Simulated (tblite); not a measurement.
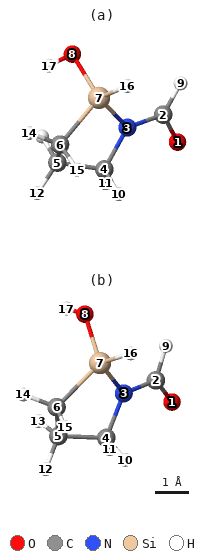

The structure of C$_{4}$H$_{9}$NO$_{2}$Si before (top) and after (bottom) a relaxation, at one scale.

A ball-and-stick model, seen at a tilt.

Theory: GFN2-xTB geometry optimisation, gas phase in tblite. 

Q: What changed between the two?

A: The energy falls by 1.074 eV in 100 geometry steps. H17 moves most after the best rigid fit: 0.87 Å. Largest moves by element: H 0.87 Å, O 0.48 Å, C 0.26 Å, N 0.11 Å, Si 0.03 Å. Among the contacts that change: Si7–O8 1.708 → 1.619 Å, O1–C2 1.278 → 1.206 Å, O8–H17 1.009 → 0.955 Å, C2–N3 1.398 → 1.345 Å. Bond angles that change, for instance: Si7–O8–H17 108.7° → 123.7°, N3–C2–H9 125.1° → 111.1°, O8–Si7–H16 114.0° → 101.8°. Among other motions, torsion angles change about C6–Si7 by about 20°. Cost: 0.97 s on 1 thread of Intel(R) Xeon(R) Processor @ 2.70GHz (shared host).
